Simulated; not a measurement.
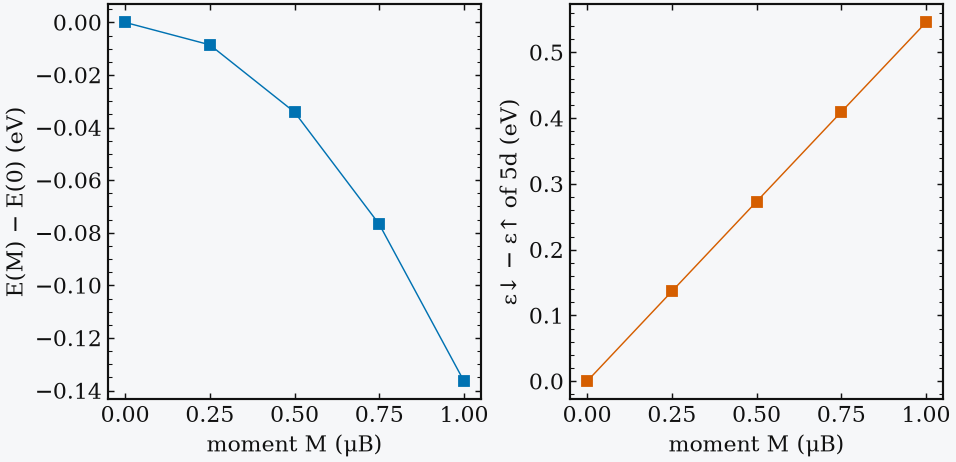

For Pt in [Xe] 4f14 5d9 6s1, the spin moment of the 5d shell is fixed at a series of values. The calculation used the in-house radial solver at this level: scalar-relativistic Kohn-Sham, BLYP, spin-polarised, spherical densities, finite nucleus. The plot shows the energy and the exchange splitting.

Q: What is the spin-polarisation energy, and which exchange integral follows?

A: The energy falls with the moment, to −0.136 eV at M = 1 μB, the largest moment run; with one electron or hole in the shell the exact energy would hardly depend on M, so most of the fall is the functional's fractional-spin error. A fit E = −I M²/4 gives an exchange integral I of about 0.55 eV, and the exchange splitting grows nearly in proportion to M, to 0.546 eV (0.55 eV per μB).

Time and hardware: 5 timed runs behind this took 0.33 s of wall time each, on one thread (processor not recorded).
